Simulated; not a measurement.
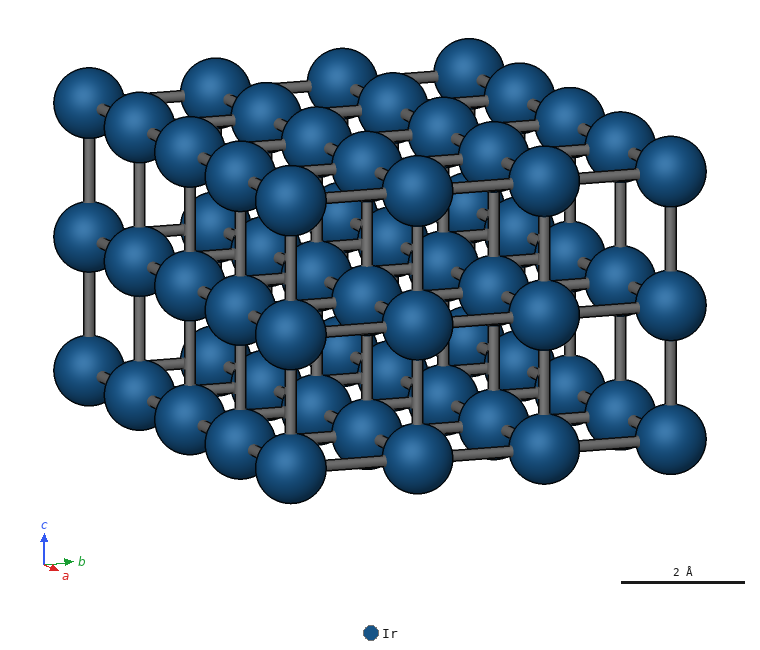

The input geometry (ball-and-stick view of the cell of the calculation, repeated 4 × 3 × 2, seen slightly off an axis). An atom can appear more than once, as a periodic image. Near neighbours in the periodic cell (some may lie outside the picture): Ir has 6 Ir at 2.22 Å.

## Single-point calculation of Ir

The run: single-point calculation of Ir (1 atom in the cell). Method and program: DFT, LDA, plane waves, PAW.

**Input file**
```yaml
crystal:
  lattice:
    - [2.2219894056, 0.0, 0.0]
    - [0.0, 2.2219894056, 0.0]
    - [0.0, 0.0, 2.2219894056]
  atoms:
    - { symbol: Ir, position: [0.0, 0.0, 0.0] }
kpoints:
  mp_grid: { grid: [15, 15, 15] }
  band_path:
    path:
      - [0.0, 0.0, 0.0]
      - [0.0, 0.5, 0.0]
      - [0.5, 0.5, 0.0]
      - [0.0, 0.0, 0.0]
      - [0.5, 0.5, 0.5]
      - [0.0, 0.5, 0.0]
      - [0.5, 0.5, 0.5]
      - [0.5, 0.5, 0.0]
    npoints: 8
scf:
  max_iter: 75
hamiltonian:
  xc: lda
  pseudopotentials: { kind: paw }
output:
  forces: true
  stress: true
  eigenvalues: true
  populations: true
```

Run on 1 thread of Arm Neoverse V2, 112 GiB of memory available, shared host.

Launch command:
```bash
dft run input.yaml --threads 1 --pin off --max-ram 2048MiB --backend cpu --events-out ev --progress --plain --runs-dir out
```

**What the program printed**
```
Error: YAML parse error: `scf.occupations.method` is required: fixed only where the cell keeps a band gap throughout the run, explicit beside scf.occupations.values (under evaluate: without them), else a smearing such as fermi_dirac (scf.occupations.width is optional; its entry in the input reference gives the default)
```

**Outcome**

```csv
quantity,value
outcome,refused by the program
space group (tolerance 0.01 Å),Pm-3m (221)
```

The input was spoiled on purpose: no occupation method (`scf.occupations`). The program refused the input: “YAML parse error: `scf.occupations.method` is required: fixed only where the cell keeps a band gap throughout the run, explicit beside scf.occupations.values (under evaluate: without them), else a smearing such as fermi_dirac (scf.occupations.width is optional; its entry in the input reference gives the default)”

The run behind this lasted 0.02 s of wall time on one thread of Arm Neoverse V2. The machine was shared with other jobs. The program was a development build.
